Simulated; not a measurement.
## K on Hf(0001): change of the work function

How does K on the fcc site change the work function of Hf(0001) as the layer fills?

Program: an electronic-structure code. Level of theory: plane-wave DFT, PBE, built-in PAW. Results are calculated unless marked as measured.

## (1) The starting structure

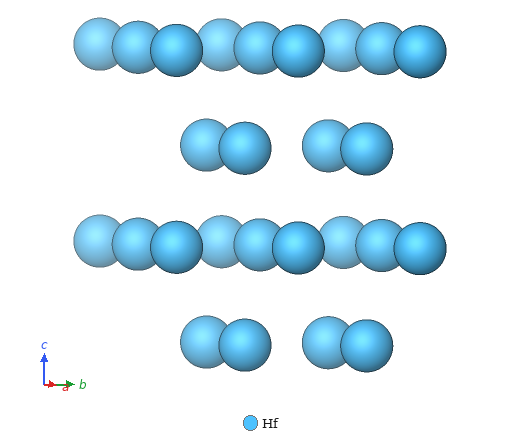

The cell as given, from the side, with the c axis up (hafnium blue). 2×2×1 cells are drawn. Some periodic images of atoms are drawn too.

The cell holds 4 atoms: 4 Hf. Cell: a = 3.200 Å, b = 3.200 Å, c = 25.594 Å, α = 90.0°, β = 90.0°, γ = 60.0°. Vacuum lies along c.

## (2) The clean slab

The bare slab comes first, as the zero from which every change is counted. The two lowest layers are held at bulk places and the upper ones relax. The dipole correction removes the false field that a one-sided slab makes across the periodic vacuum, so each face gets a flat vacuum level of its own.

Contents of input.yaml:

```yaml
crystal:
  lattice:
    - [3.2, 0.0, 0.0]
    - [1.6, 2.7712812921, 0.0]
    - [0.0, 0.0, 25.5936]
  atoms:
    - { symbol: Hf, position: [0.6666666667, 0.6666666667, 0.3516504126] }
    - { symbol: Hf, position: [0.0, 0.0, 0.4505501375] }
    - { symbol: Hf, position: [0.6666666667, 0.6666666667, 0.5494498625] }
    - { symbol: Hf, position: [0.0, 0.0, 0.6483495874] }
kpoints:
  mp_grid: { grid: [12, 12, 1] }
hamiltonian:
  xc: pbe
scf:
  occupations: { method: fermi_dirac, width: 0.1 }
  convergence: { dr2_threshold: 1.0e-08 }
efield:
  axis: 3
  dipole_correction: true
  ramp_position: 0.97
  ramp_width: 0.06
relax:
  f_tol: 0.02
  max_steps: 60
  constraints: [{ sites: [0, 1] }]
output:
  write_potential: true
  write_density: true
  volumetric_format: npy
```

The run is started by

```console
dft run input.yaml --threads 4 --pin off --max-ram 16384MiB --backend cpu --events-out ev --progress --plain --runs-dir out
```

Numbers of over 12 decimals in the logs are rounded to 6 here.

The program printed:

```text
Engine: dft, aarch64-unknown-linux-gnu
Pseudopotentials: kind: paw
Pseudopotential: Hf, paw, valence charge 26, recommended cutoff 420 eV (normal), Hf.paw
Functional definition: PBE
  parameter kappa = 0.804
  parameter beta = 0.066725
  exchange = pbe_x(kappa = kappa, mu = beta*pi^2/3)
  correlation = pbe_c(beta = beta)
Crystal: 4 atoms, lattice volume = 226.967 Å³
Basis set: ecut = 420 eV, 4501 PW (Γ), exchange–correlation on 48×48×360 points (8 copies of the dense FFT grid, shifted against one another)
Bands: 63, of which v1, the nominal top of the filled ones, is band 52 counted from 1 (51 counted from 0)
Symmetry: 6 space group operations
k-points: 19 of 144 (time reversal used)
Non-local potential: Hf, projectors of the file, l = 0: 3, l = 1: 2, l = 2: 2, l = 3: 3
PAW form: soft (Blöchl's): semilocal exchange-correlation on the pseudo side does not see the compensation charge
PAW one-centre angular grid: Hf, 590 points (default); XC on 64 Gauss nodes
Initial density: superposition of atomic densities (neutral atoms: chi_scale 0, normalization atom), corrected by the library's trained network
Initial wavefunctions: pseudopotential atomic-orbital guess
Functional: x = pbe(κ = 0.804, μ = 0.219515), c = pbe(β = 0.066725)
SCF iter   1: F=—  HF=-62883.574226 eV  |F-HF|=—  |Δ(HF+E_count)|=         —  Δρ=6.91e-3  dr2=2.48e0  ethr=1.77e-3  p=0.000 e·Å  D=2.71e-14 V/Å  ΔV_dip=-0.00 eV  dr2_dipole=5.24e-7  V_vac-E_F(+/−)=4.47/4.47 eV  ⟨swp⟩=5.7  Hψ=3956  notcnv=0
efield: sawtooth ramp at fractional position 0.9700 (set: `efield.ramp_position`, or a place that a band, a saddle search or an elastic batch's reference lends), width 0.0600; the density the first Hamiltonian is built on has a dipole p = 0.000 e·Å; the dipole correction subtracts the counter field D = 2.71e-14 V/Å, which shifts the + side's vacuum level by -0.00 eV against the − side's; the planar-averaged density in the ramp window peaks in size at 2.6e-5 e/Å³
preconditioner: auto → LDOS  [metal: Δε(μ)=0.011 eV  Ē_g=17.068 eV  σ=0.100 eV  W_gap=0.03  n_scr=60 (ndim 8)  ℏωp=24.1 eV  f_vac=0.553  D(μ)=6.26/eV (n_scr^D=18)  β→1.0]
SCF iter   2: F=—  HF=-62883.510512 eV  |F-HF|=—  |Δ(HF+E_count)|=   6.37e-2  Δρ=2.12e-3  dr2=5.30e-2  ethr=1.77e-3  p=-0.000 e·Å  D=-3.82e-6 V/Å  ΔV_dip=0.00 eV  dr2_dipole=6.74e-7  V_vac-E_F(+/−)=4.35/4.35 eV  ⟨swp⟩=2.1  Hψ=1531  notcnv=0  defer=7
SCF iter   3: F=—  HF=-62883.507732 eV  |F-HF|=—  |Δ(HF+E_count)|=   2.78e-3  Δρ=1.29e-3  dr2=1.82e-2  ethr=5.10e-5  p=0.000 e·Å  D=2.75e-6 V/Å  ΔV_dip=-0.00 eV  dr2_dipole=1.17e-7  V_vac-E_F(+/−)=4.38/4.38 eV  ⟨swp⟩=2.0  Hψ=2304  notcnv=0  defer=7
SCF iter   4: F=—  HF=-62883.506374 eV  |F-HF|=—  |Δ(HF+E_count)|=   1.36e-3  Δρ=3.13e-4  dr2=1.35e-3  ethr=1.75e-5  p=0.000 e·Å  D=1.63e-6 V/Å  ΔV_dip=-0.00 eV  dr2_dipole=2.59e-8  V_vac-E_F(+/−)=4.37/4.37 eV  ⟨swp⟩=1.8  Hψ=1505  notcnv=0  defer=7
SCF iter   5: F=—  HF=-62883.506585 eV  |F-HF|=—  |Δ(HF+E_count)|=   2.11e-4  Δρ=1.18e-4  dr2=3.29e-5  ethr=1.30e-6  p=0.000 e·Å  D=8.47e-7 V/Å  ΔV_dip=-0.00 eV  dr2_dipole=1.09e-8  V_vac-E_F(+/−)=4.36/4.36 eV  ⟨swp⟩=1.8  Hψ=1734  notcnv=0  defer=7
SCF iter   6: F=—  HF=-62883.506637 eV  |F-HF|=—  |Δ(HF+E_count)|=   5.19e-5  Δρ=4.63e-5  dr2=7.25e-6  ethr=3.16e-8  p=0.000 e·Å  D=5.79e-7 V/Å  ΔV_dip=-0.00 eV  dr2_dipole=1.52e-8  V_vac-E_F(+/−)=4.36/4.36 eV  ⟨swp⟩=2.2  Hψ=2138  notcnv=0  defer=7
SCF iter   7: F=—  HF=-62883.506507 eV  |F-HF|=—  |Δ(HF+E_count)|=   1.30e-4  Δρ=1.59e-5  dr2=7.02e-7  ethr=6.97e-9  p=0.000 e·Å  D=3.08e-7 V/Å  ΔV_dip=-0.00 eV  dr2_dipole=4.33e-9  V_vac-E_F(+/−)=4.36/4.36 eV  ⟨swp⟩=2.1  Hψ=2094  notcnv=0  defer=7
SCF iter   8: F=—  HF=-62883.506508 eV  |F-HF|=—  |Δ(HF+E_count)|=   1.20e-6  Δρ=6.71e-6  dr2=1.23e-7  ethr=6.75e-10  p=0.000 e·Å  D=2.18e-7 V/Å  ΔV_dip=-0.00 eV  dr2_dipole=8.53e-10  V_vac-E_F(+/−)=4.36/4.36 eV  ⟨swp⟩=2.1  Hψ=2101  notcnv=0  defer=7
SCF iter   9: F=—  HF=-62883.506508 eV  |F-HF|=—  |Δ(HF+E_count)|=   2.68e-7  Δρ=2.35e-6  dr2=1.92e-8  ethr=1.18e-10  p=0.000 e·Å  D=1.16e-7 V/Å  ΔV_dip=-0.00 eV  dr2_dipole=6.93e-14  V_vac-E_F(+/−)=4.36/4.36 eV  ⟨swp⟩=2.1  Hψ=2128  notcnv=0  defer=7
SCF iter  10: F=-62883.506508 eV  HF=-62883.506508 eV  |F-HF|=1.14e-8  |Δ(HF+E_count)|=   5.79e-8  Δρ=9.35e-7  dr2=3.60e-9  ethr=9.62e-12  p=0.000 e·Å  D=6.53e-8 V/Å  ΔV_dip=-0.00 eV  dr2_dipole=3.71e-14  V_vac-E_F(+/−)=4.36/4.36 eV  ⟨swp⟩=9.3  Hψ=8899  notcnv=0
SCF 1 converged in 10 iterations: F = -62883.506508 eV  dr2 = 3.60e-9
  greatest PAW one-centre occupation: 0.999 electrons in one spin orbital (limit 2), on the Hf atom at site 0 (counted from 0), in its partial waves of l = 0
relax step   1: F+E_penalty+E_count = -62883.50650814 eV  Δ(F+E_penalty+E_count) = +0.000e0 eV  max|allowed force component| = 8.192e-1 eV/Å  Δτ_max = 0.0000 Å  (10 SCF iters, accepted)
Initial density: handed on by an earlier stage of this run
Initial wavefunctions: those handed on with the density
SCF iter   1: F=—  HF=-62883.670937 eV  |F-HF|=—  |Δ(HF+E_count)|=         —  Δρ=9.48e-3  dr2=3.84e0  ethr=3.10e-3  p=0.000 e·Å  D=6.60e-8 V/Å  ΔV_dip=-0.00 eV  dr2_dipole=9.17e-1  V_vac-E_F(+/−)=4.38/4.38 eV  ⟨swp⟩=4.2  Hψ=2490  notcnv=0  defer=4
efield: sawtooth ramp at fractional position 0.9700 (set: `efield.ramp_position`, or a place that a band, a saddle search or an elastic batch's reference lends), width 0.0600; the density the first Hamiltonian is built on has a dipole p = 0.000 e·Å; the dipole correction subtracts the counter field D = 6.60e-8 V/Å, which shifts the + side's vacuum level by -0.00 eV against the − side's; the planar-averaged density in the ramp window peaks in size at 1.4e-7 e/Å³
preconditioner: auto → LDOS  [metal: Δε(μ)=0.008 eV  Ē_g=17.092 eV  σ=0.100 eV  W_gap=0.02  n_scr=60 (ndim 8)  ℏωp=24.1 eV  f_vac=0.557  D(μ)=5.33/eV (n_scr^D=16)  β→1.0]
SCF iter   2: F=—  HF=-62883.538296 eV  |F-HF|=—  |Δ(HF+E_count)|=   1.33e-1  Δρ=5.98e-3  dr2=4.50e-1  ethr=3.10e-3  p=0.009 e·Å  D=7.20e-3 V/Å  ΔV_dip=-0.18 eV  dr2_dipole=3.63e-2  V_vac-E_F(+/−)=4.18/4.36 eV  ⟨swp⟩=2.5  Hψ=1712  notcnv=0  defer=10
SCF iter   3: F=—  HF=-62883.508561 eV  |F-HF|=—  |Δ(HF+E_count)|=   2.97e-2  Δρ=2.78e-3  dr2=4.73e-2  ethr=4.33e-4  p=0.006 e·Å  D=4.46e-3 V/Å  ΔV_dip=-0.11 eV  dr2_dipole=3.42e-5  V_vac-E_F(+/−)=4.27/4.38 eV  ⟨swp⟩=3.0  Hψ=2355  notcnv=0  defer=10
[...]
SCF iter   7: F=—  HF=-62883.565817 eV  |F-HF|=—  |Δ(HF+E_count)|=   2.18e-6  Δρ=1.74e-5  dr2=7.22e-7  ethr=1.52e-8  p=0.002 e·Å  D=1.44e-3 V/Å  ΔV_dip=-0.04 eV  dr2_dipole=8.37e-8  V_vac-E_F(+/−)=4.34/4.38 eV  ⟨swp⟩=2.1  Hψ=2209  notcnv=0  defer=8
SCF iter   8: F=—  HF=-62883.565680 eV  |F-HF|=—  |Δ(HF+E_count)|=   1.37e-4  Δρ=6.75e-6  dr2=4.18e-7  ethr=6.94e-10  p=0.002 e·Å  D=1.36e-3 V/Å  ΔV_dip=-0.03 eV  dr2_dipole=1.31e-7  V_vac-E_F(+/−)=4.34/4.38 eV  ⟨swp⟩=2.2  Hψ=2159  notcnv=0  defer=8
SCF iter   9: F=—  HF=-62883.565680 eV  |F-HF|=—  |Δ(HF+E_count)|=   1.20e-7  Δρ=2.37e-6  dr2=6.97e-8  ethr=4.02e-10  p=0.002 e·Å  D=1.34e-3 V/Å  ΔV_dip=-0.03 eV  dr2_dipole=2.16e-8  V_vac-E_F(+/−)=4.34/4.38 eV  ⟨swp⟩=2.3  Hψ=1598  notcnv=0  defer=8
SCF iter  10: F=—  HF=-62883.565680 eV  |F-HF|=—  |Δ(HF+E_count)|=   2.58e-8  Δρ=9.36e-7  dr2=2.09e-8  ethr=6.70e-11  p=0.002 e·Å  D=1.33e-3 V/Å  ΔV_dip=-0.03 eV  dr2_dipole=7.64e-9  V_vac-E_F(+/−)=4.34/4.38 eV  ⟨swp⟩=2.1  Hψ=1661  notcnv=0  defer=8
SCF iter  11: F=-62883.565680 eV  HF=-62883.565680 eV  |F-HF|=6.62e-10  |Δ(HF+E_count)|=   3.39e-9  Δρ=3.51e-7  dr2=1.45e-9  ethr=9.62e-12  p=0.002 e·Å  D=1.32e-3 V/Å  ΔV_dip=-0.03 eV  dr2_dipole=2.40e-10  V_vac-E_F(+/−)=4.34/4.38 eV  ⟨swp⟩=9.8  Hψ=9095  notcnv=0
SCF 3 converged in 11 iterations: F = -62883.565680 eV  dr2 = 1.45e-9
relax step   3: F+E_penalty+E_count = -62883.56567999 eV  Δ(F+E_penalty+E_count) = -5.917e-2 eV  max|allowed force component| = 1.717e-1 eV/Å  Δτ_max = 0.0893 Å  (11 SCF iters, accepted)
[...]
relax step   4: F+E_penalty+E_count = -62883.56763627 eV  Δ(F+E_penalty+E_count) = -1.956e-3 eV  max|allowed force component| = 4.706e-2 eV/Å  Δτ_max = 0.0184 Å  (8 SCF iters, accepted)
SCF iter   1: F=—  HF=-62883.568121 eV  |F-HF|=—  |Δ(HF+E_count)|=         —  Δρ=3.45e-4  dr2=2.61e-3  ethr=5.67e-5  p=0.003 e·Å  D=2.04e-3 V/Å  ΔV_dip=-0.05 eV  dr2_dipole=3.65e-5  V_vac-E_F(+/−)=4.33/4.38 eV  ⟨swp⟩=2.0  Hψ=1658  notcnv=0  defer=9
efield: sawtooth ramp at fractional position 0.9700 (set: `efield.ramp_position`, or a place that a band, a saddle search or an elastic batch's reference lends), width 0.0600; the density the first Hamiltonian is built on has a dipole p = 0.003 e·Å; the dipole correction subtracts the counter field D = 2.04e-3 V/Å, which shifts the + side's vacuum level by -0.05 eV against the − side's; the planar-averaged density in the ramp window peaks in size at 1.6e-7 e/Å³
preconditioner: auto → LDOS  [metal: Δε(μ)=0.009 eV  Ē_g=17.042 eV  σ=0.100 eV  W_gap=0.02  n_scr=60 (ndim 8)  ℏωp=24.1 eV  f_vac=0.554  D(μ)=6.18/eV (n_scr^D=18)  β→1.0]
SCF iter   2: F=—  HF=-62883.567979 eV  |F-HF|=—  |Δ(HF+E_count)|=   1.42e-4  Δρ=1.79e-4  dr2=3.66e-4  ethr=2.51e-6  p=0.002 e·Å  D=1.74e-3 V/Å  ΔV_dip=-0.04 eV  dr2_dipole=1.22e-5  V_vac-E_F(+/−)=4.34/4.38 eV  ⟨swp⟩=2.0  Hψ=1515  notcnv=0  defer=9
SCF iter   3: F=—  HF=-62883.567967 eV  |F-HF|=—  |Δ(HF+E_count)|=   1.25e-5  Δρ=8.58e-5  dr2=3.95e-5  ethr=3.52e-7  p=0.002 e·Å  D=1.86e-3 V/Å  ΔV_dip=-0.05 eV  dr2_dipole=3.65e-8  V_vac-E_F(+/−)=4.33/4.38 eV  ⟨swp⟩=2.0  Hψ=2093  notcnv=0  defer=9
SCF iter   4: F=—  HF=-62883.567971 eV  |F-HF|=—  |Δ(HF+E_count)|=   4.31e-6  Δρ=2.41e-5  dr2=7.73e-6  ethr=3.79e-8  p=0.002 e·Å  D=1.84e-3 V/Å  ΔV_dip=-0.05 eV  dr2_dipole=2.66e-6  V_vac-E_F(+/−)=4.33/4.38 eV  ⟨swp⟩=2.0  Hψ=2095  notcnv=0  defer=9
SCF iter   5: F=—  HF=-62883.567835 eV  |F-HF|=—  |Δ(HF+E_count)|=   1.36e-4  Δρ=9.27e-6  dr2=2.80e-7  ethr=7.43e-9  p=0.002 e·Å  D=1.84e-3 V/Å  ΔV_dip=-0.05 eV  dr2_dipole=1.37e-9  V_vac-E_F(+/−)=4.33/4.38 eV  ⟨swp⟩=2.0  Hψ=1657  notcnv=0  defer=9
SCF iter   6: F=—  HF=-62883.567835 eV  |F-HF|=—  |Δ(HF+E_count)|=   7.87e-8  Δρ=3.23e-6  dr2=5.28e-8  ethr=2.69e-10  p=0.002 e·Å  D=1.85e-3 V/Å  ΔV_dip=-0.05 eV  dr2_dipole=4.35e-9  V_vac-E_F(+/−)=4.33/4.38 eV  ⟨swp⟩=2.0  Hψ=2116  notcnv=0  defer=9
SCF iter   7: F=—  HF=-62883.567835 eV  |F-HF|=—  |Δ(HF+E_count)|=   3.57e-8  Δρ=1.30e-6  dr2=1.03e-8  ethr=9.62e-12  p=0.002 e·Å  D=1.86e-3 V/Å  ΔV_dip=-0.05 eV  dr2_dipole=3.94e-10  V_vac-E_F(+/−)=4.33/4.38 eV  ⟨swp⟩=10.3  Hψ=9635  notcnv=0
SCF iter   8: F=-62883.567835 eV  HF=-62883.567835 eV  |F-HF|=5.09e-11  |Δ(HF+E_count)|=   6.89e-9  Δρ=5.25e-7  dr2=1.69e-9  ethr=9.62e-12  p=0.002 e·Å  D=1.86e-3 V/Å  ΔV_dip=-0.05 eV  dr2_dipole=5.32e-10  V_vac-E_F(+/−)=4.33/4.38 eV  ⟨swp⟩=9.7  Hψ=8498  notcnv=0
SCF 5 converged in 8 iterations: F = -62883.567835 eV  dr2 = 1.69e-9
relax step   5: F+E_penalty+E_count = -62883.56783470 eV  Δ(F+E_penalty+E_count) = -1.984e-4 eV  max|allowed force component| = 1.704e-3 eV/Å  Δτ_max = 0.0094 Å  (8 SCF iters, accepted)
NSCF: frozen V_eff on 19 k-points
the band table was solved once a step of the walk had ended and its energy, with any forces and stress, was formed, with the checks that follow a solve (5245 applications of the Hamiltonian). They found nothing against the state; the energy, forces and stress were not computed again (output.eigenvalues in the input reference)
WARN: The output density's exchange-correlation potential varies sharply where the density is thin. Do not read a vacuum level from v_tot or v_xc, or from such a field of the output density. On a cell that repeats whose density bears no net charge and no dipole along the vacuum's axis use v_es (v_loc + v_h of the components); under efield.dipole_correction with no amplitude use v_es + v_field, which holds any externa [...]
SCF converged after 8 iterations
Free energy (F): -62883.567835 eV
Harris-Foulkes:  -62883.567835 eV  (|F-HF|=5.09e-11)
Internal energy: -62883.372085 eV  (E = F + TS)
E sigma→0 (E₀):  -62883.469960 eV
Entropy (-TS):   -0.195750 eV (-48.937 meV/atom)
Fermi energy:    5.322127 eV
Dipole field:    D = 0.001891 V/Å  (p = 0.002372 e·Å, saw-weighted, corrected)
Work function:   Φ+ = 4.3323 eV   Φ− = 4.3807 eV
Levels:          The Fermi level and band energies are counted from a zero that moves with the ramp; work functions are not
--- Per-component energies (eV) ---
  E_band       = -1375.554868
  E_kinetic    = 1692.852933
  E_local      = -198039.683772  (includes V_loc(G=0)·N_el)
  E_nonlocal   = -4977.793772
  E_hartree    = 97660.541322
  E_xc         = -1197.750381
  E_vxc        = -1061.044369  (∫ρ·V_xc dr)
  E_paw        = -27710.418735  (= ΣΔE_a)
  E_vpaw       = 5689.037659  (= ΣTr[D̂ρ^β])
  E_aug_tail   = -0.000005  (compensation charges beyond the density's cutoff)
  E_efield     = 0.000002  (sawtooth field / dipole correction)
  E_vefield    = -0.003193  (∫n·V_field dr)
  E_ewald      = 69688.880323
  E_smearing   = -0.195750  (= −TS)
  E_closure    = -0.000000  (closes the sum)
  Σ components = -62883.567835   (vs F -62883.567835, Δ=0.00e0)
--- Forces (eV/Å), atoms counted from 1 ---
  atom   1  Hf    -0.00000000     0.00000000     0.66028476
  atom   2  Hf     0.00000000    -0.00000000    -0.65727949
  atom   3  Hf    -0.00000000     0.00000000    -0.00130238
  atom   4  Hf     0.00000000    -0.00000000    -0.00170409
  max |Σ_I F_I| component: 1.19e-6 eV/Å
--- Band table (eV; the first three rows and the last of 19) ---
  k-point 0: bands = [... 48 lower, 5.0697, 5.3423, 5.7534, 6.0479, 6.3967, 6.3967, 6.4979, 6.4979, ... 7 higher]
  k-point 1: bands = [... 48 lower, 4.9871, 5.2870, 5.5948, 5.9285, 6.2135, 6.2357, 6.5548, 6.5574, ... 7 higher]
  k-point 2: bands = [... 48 lower, 4.6880, 4.9972, 5.1933, 5.5914, 5.7265, 5.9912, 6.3752, 6.6642, ... 7 higher]
  k-point 18: bands = [... 48 lower, 4.0352, 4.2042, 4.2896, 5.2805, 5.3081, 5.4817, 5.5196, 5.7372, ... 7 higher]
--- Relaxed structure (5 steps of the walk, 4 accepted, 0 SCFs on fresh bases) ---
  F+E_penalty+E_count = -62883.56783470 eV   max|allowed force component| = 1.704e-3 eV/Å
  atoms:
    - { symbol: Hf, position: [0.666667, 0.666667, 0.3516504126] }
    - { symbol: Hf, position: [0.0, 0.0, 0.4505501375] }
    - { symbol: Hf, position: [0.666667, 0.666667, 0.553686] }
    - { symbol: Hf, position: [0, 0, 0.646654] }
```

Run time: 33 s. Hardware: 4 threads of Arm Neoverse V1, shared host; peak memory 0.71 GiB.

Relaxation path:

```
step  energy less that of the first step (eV)  largest force component (eV/Å)
   1                                   0.0000                          0.8192
   2                                   0.0064                          1.1135
   3                                  -0.0592                          0.1717
   4                                  -0.0611                          0.0471
   5                                  -0.0613                          0.0017
```

Relaxation step 2 was tried and not accepted.

Forces are held to the 6 operations that the run works with; a distortion that breaks them can't arise in this run.

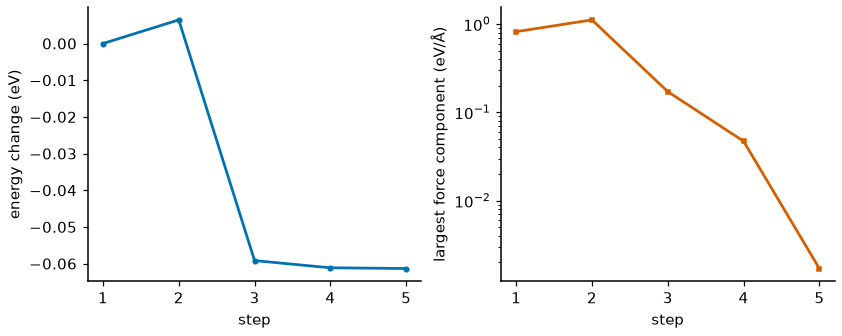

Energy and largest force along the relaxation.

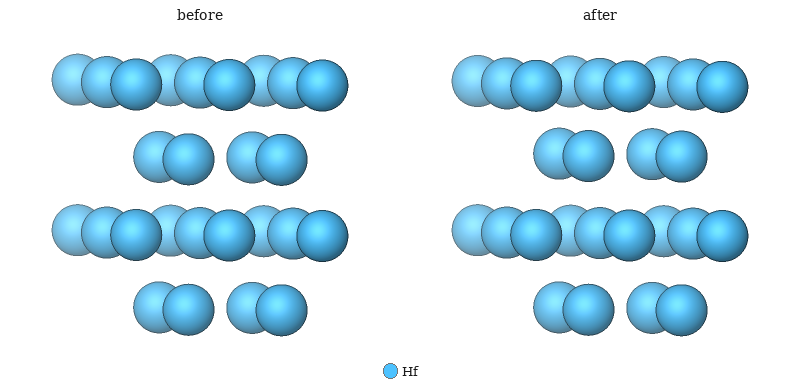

The structure before and after the relaxation, drawn at the same scale.

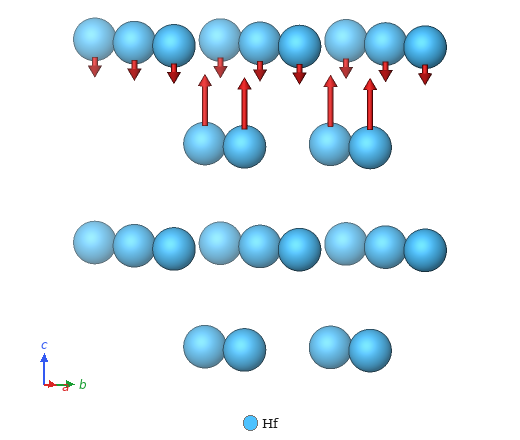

Displacements in the relaxation, exaggerated; the longest in the cell stands for 0.11 Å. 2×2×1 cells are drawn. Some periodic images of atoms are drawn too.

The atoms that moved most (Å):

```
atom     dx     dy      dz  length
 Hf3  0.000  0.000   0.108   0.108
 Hf4  0.000  0.000  -0.043   0.043
```

Final coordinates:

```xyz
4
Lattice="3.2000 0.0000 0.0000 1.6000 2.7713 0.0000 0.0000 0.0000 25.5936" Properties=species:S:1:pos:R:3
Hf    3.2000    1.8475    9.0000
Hf    0.0000    0.0000   11.5312
Hf    3.2000    1.8475   14.1708
Hf    0.0000    0.0000   16.5502
```

This step gave:

```yaml
energy_at_zero_smearing: -62883.4700 eV
work_function_upper_face: 4.332 eV
work_function_lower_face: 4.381 eV
dipole_along_the_normal: 0.002372 e·Å
step_between_the_vacuum_levels: -0.04841 eV
```

Running mean over 2.5312 Å of the planar mean; the ramp of the sawtooth is left out. Table of electron's electrostatic potential energy less the Fermi level by z:

```
z (Å)  electron's electrostatic potential energy less the Fermi level (eV)
    3                                                                 4.38
    4                                                                 4.38
    5                                                                 4.35
    6                                                                 4.13
    7                                                                 2.31
    8                                                                -4.04
    9                                                                -7.41
   10                                                                -7.30
   11                                                                -7.26
   12                                                                -7.07
   13                                                                -6.68
   14                                                                -7.23
   15                                                                -8.07
   16                                                                -7.96
   17                                                                -6.75
   18                                                               -0.937
   19                                                                 3.51
   20                                                                 4.24
   21                                                                 4.32
   22                                                                 4.33
```

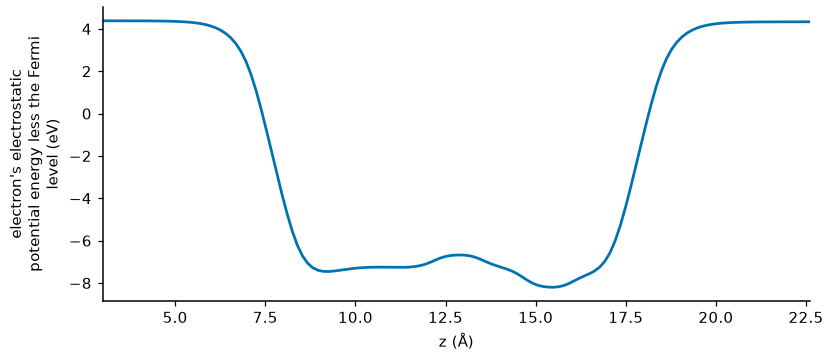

Electron's electrostatic potential energy less the Fermi level, plotted against z.

The relaxation took 5 steps and lowered the energy by 0.061 eV; the largest force on the free atoms ends at 0.0017 eV/Å.

The work function of the upper face is 4.33 eV.

(Continued in part 2 of 3.)

[Logs are printed without paths, hosts, clocks, repeated set-up lines and the standing remarks that a program may print on its own settings, such as how far it seeks lower states.]

[Hosts, paths, dates, database ids (printed as entryN), source tags and the programs' standing remarks are cut or masked in the printed files.]

[Maps of the electrostatic potential energy from the program leave out the sawtooth potential of an applied field or a dipole correction, so their vacuum need not be flat; planar profiles and work functions include it.]
